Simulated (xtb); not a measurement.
# C2H10BGeN (SMILES [BH3-][NH2+][GeH2][CH]=C) at GFN2-xTB

What is the vertical singlet–triplet gap of C2H10BGeN at GFN2-xTB? 

Program for the calculation: xtb 6.7.1.

19 further runs of the same task are left out: 19 set aside as unsound or not needed.

## Step 1: Starting point

C2H10BGeN: 15 atoms, total charge 0, spin state singlet. As SMILES, `[BH3-][NH2+][GeH2][CH]=C`. Geometry: a GFN2-xTB relaxation, a rough one for these elements and not checked as a minimum. This is one conformer, not always the lowest.

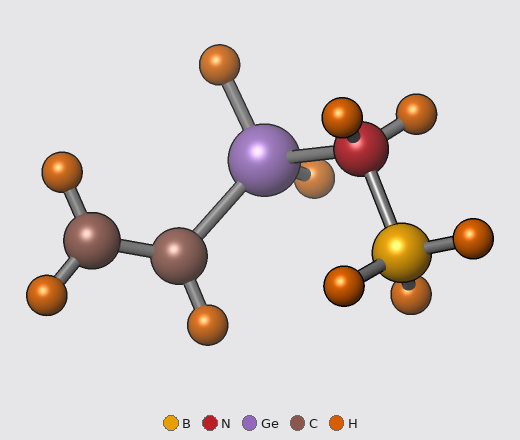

The structure, seen from a chosen angle (boron amber, nitrogen red, germanium purple, carbon brown, hydrogen orange).

## Step 2: Energy and forces at GFN2-xTB

The input, mol.xyz:

```xyz
15

B     -0.04065000    -1.57369000     1.33855000
N      1.20486000    -0.66072000     0.70695000
Ge     0.72035000     0.09174000    -0.95904000
C     -1.06150000     0.85727000    -0.82632000
C     -1.32449000     2.15011000    -0.93359000
H      0.43779000    -2.21727000     2.22001000
H     -0.43822000    -2.24220000     0.42539000
H     -0.85717000    -0.78763000     1.71677000
H      1.43472000     0.02351000     1.41888000
H      1.99095000    -1.29684000     0.63290000
H      0.87303000    -1.05365000    -1.91727000
H      1.78546000     1.14130000    -1.23455000
H     -1.85378000     0.15052000    -0.62540000
H     -0.54668000     2.87354000    -1.12824000
H     -2.32467000     2.54399000    -0.83506000
```

The run is started by

```console
$ xtb --grad --gfn 2 -- mol.xyz | tee mol.out
```

Output, cut to the lines that bear on the results:

```text
* xtb version 6.7.1
[...]
          :  # basis functions                  36          :
[...]
          :  # electrons                        30          :
[...]
          :  Hamiltonian                  GFN2-xTB          :
[...]
          :  net charge                          0          :
          :  unpaired electrons                  0          :
[...]
   *** convergence criteria satisfied after 14 iterations ***
[...]
         ::                     SUMMARY                     ::
         :::::::::::::::::::::::::::::::::::::::::::::::::::::
         :: total energy             -15.412771913546 Eh    ::
         :: gradient norm              0.000864238316 Eh/a0 ::
         :: HOMO-LUMO gap              3.092332014316 eV    ::
         ::.................................................::
         :: SCC energy               -15.609765230231 Eh    ::
         :: -> isotropic ES            0.043505005405 Eh    ::
         :: -> anisotropic ES          0.009149682146 Eh    ::
         :: -> anisotropic XC          0.009025135940 Eh    ::
         :: -> dispersion             -0.009991976934 Eh    ::
         :: repulsion energy           0.196993316685 Eh    ::
         :: add. restraining           0.000000000000 Eh    ::
         :: total charge              -0.000000000000 e     ::
         :::::::::::::::::::::::::::::::::::::::::::::::::::::
[...]
        15        2.0000           -0.3599190              -9.7939 (HOMO)
        16                         -0.2462779              -6.7016 (LUMO)
[...]
     #   Z          covCN         q      C6AA      α(0)
     1   5          3.609     0.193    18.927     7.123
     2   7          3.345    -0.248    26.449     7.638
     3  32          3.637     0.179   168.478    23.321
     4   6          2.797    -0.057    29.398     8.882
     5   6          2.856    -0.069    29.722     8.936
     6   1          0.931    -0.184     9.691     4.868
     7   1          0.927    -0.176     9.145     4.729
     8   1          0.929    -0.183     9.630     4.852
     9   1          0.860     0.181     1.210     1.723
    10   1          0.860     0.186     1.183     1.704
    11   1          0.938     0.011     2.871     2.649
    12   1          0.933    -0.023     3.478     2.916
    13   1          0.926     0.080     1.978     2.200
    14   1          0.926     0.054     2.265     2.354
[...]
     #   Z sym  total        # sym  WBO       # sym  WBO       # sym  WBO
 ---------------------------------------------------------------------------
     1   5      3.503 --     6      0.956     8      0.946     7      0.928
                             2      0.621
     2   7      3.498 --     9      0.946    10      0.943     3      0.855
                             1      0.621
     3  32      3.641 --     4      0.901     2      0.855    11      0.831
                            12      0.827
     4   6      3.986 --     5      1.969    13      0.948     3      0.901
     5   6      3.990 --     4      1.969    15      0.969    14      0.967
     6   1      0.966 --     1      0.956
     7   1      0.969 --     1      0.928
     8   1      0.966 --     1      0.946
     9   1      0.967 --     2      0.946
    10   1      0.965 --     2      0.943
[...]
molecular dipole:
                 x           y           z       tot (Debye)
 q only:        0.784       1.260      -1.049
   full:        1.112       1.376      -0.843       4.983
molecular quadrupole (traceless):
[...]
          | TOTAL ENERGY              -15.412771913546 Eh   |
          | GRADIENT NORM               0.000864238316 Eh/α |
          | HOMO-LUMO GAP               3.092332014316 eV   |
           -------------------------------------------------
[...]
```

Standard error:

```text
normal termination of xtb
```

Run time: 0.038 s. Hardware: 1 thread of Arm Neoverse N1, shared host.

## Step 3: The triplet

The input, mol.xyz:

```xyz
15

B     -0.04065    -1.57369     1.33855
N      1.20486    -0.66072     0.70695
Ge     0.72035     0.09174    -0.95904
C     -1.06150     0.85727    -0.82632
C     -1.32449     2.15011    -0.93359
H      0.43779    -2.21727     2.22001
H     -0.43822    -2.24220     0.42539
H     -0.85717    -0.78763     1.71677
H      1.43472     0.02351     1.41888
H      1.99095    -1.29684     0.63290
H      0.87303    -1.05365    -1.91727
H      1.78546     1.14130    -1.23455
H     -1.85378     0.15052    -0.62540
H     -0.54668     2.87354    -1.12824
H     -2.32467     2.54399    -0.83506
```

The run is started by

```console
$ xtb --gfn2 --uhf 2 --grad -- mol.xyz | tee xtb.out
```

Output, cut to the lines that bear on the results:

```text
* xtb version 6.7.1
[...]
          :  # basis functions                  36          :
[...]
          :  # electrons                        30          :
[...]
          :  Hamiltonian                  GFN2-xTB          :
[...]
          :  net charge                          0          :
          :  unpaired electrons                  2          :
[...]
   *** convergence criteria satisfied after 23 iterations ***
[...]
         ::                     SUMMARY                     ::
         :::::::::::::::::::::::::::::::::::::::::::::::::::::
         :: total energy             -15.239222945051 Eh    ::
         :: gradient norm              0.222679964645 Eh/a0 ::
         :: HOMO-LUMO gap              2.207817807276 eV    ::
         ::.................................................::
         :: SCC energy               -15.436216261736 Eh    ::
         :: -> isotropic ES            0.031925579714 Eh    ::
         :: -> anisotropic ES          0.009336163177 Eh    ::
         :: -> anisotropic XC          0.008837592145 Eh    ::
         :: -> dispersion             -0.009256037832 Eh    ::
         :: repulsion energy           0.196993316685 Eh    ::
         :: add. restraining           0.000000000000 Eh    ::
         :: total charge               0.000000000078 e     ::
         :::::::::::::::::::::::::::::::::::::::::::::::::::::
[...]
        16        1.0000           -0.2050373              -5.5793 (HOMO)
        17                         -0.1239015              -3.3715 (LUMO)
[...]
molecular dipole:
                 x           y           z       tot (Debye)
 q only:        0.866      -0.047       0.031
   full:        1.324      -0.132       0.403       3.534
molecular quadrupole (traceless):
[...]
          | TOTAL ENERGY              -15.239222945051 Eh   |
          | GRADIENT NORM               0.222679964645 Eh/α |
          | HOMO-LUMO GAP               2.207817807276 eV   |
           -------------------------------------------------
[...]
```

Standard error:

```text
normal termination of xtb
```

Wall time 0.043 s (1 thread of Arm Neoverse N1, shared host).

## Step 4: What came out

At GFN2-xTB:

| quantity | value |
| --- | --- |
| singlet: total energy | -15.41277 Eh |
| singlet: dipole moment | 4.98 D |
| singlet: HOMO energy | -9.79 eV |
| singlet: LUMO energy | -6.70 eV |
| singlet: HOMO–LUMO gap | 3.09 eV |
| singlet: dispersion energy | -26.23 kJ/mol |
| singlet: largest force on an atom | 0.019 eV/Å |
| singlet: mean polarisability (D4 model) | 86.2 bohr³ |
| triplet: total energy | -15.23922 Eh |
| triplet: dipole moment | 3.53 D |
| triplet: HOMO energy (partly filled) | -5.58 eV |
| triplet: LUMO energy | -3.37 eV |
| triplet: dispersion energy | -24.30 kJ/mol |
| triplet: largest force on an atom | 7.960 eV/Å |
| triplet: mean polarisability (D4 model) | 83.9 bohr³ |
| vertical energy of the triplet above the singlet | 4.723 eV |

**Reading.** The method runs without spin polarisation, so open shells lack the exchange term that lowers high spin: such gaps come out too high and can have the wrong sign. At this shape the triplet lies 4.72 eV (109 kcal/mol) above the singlet.
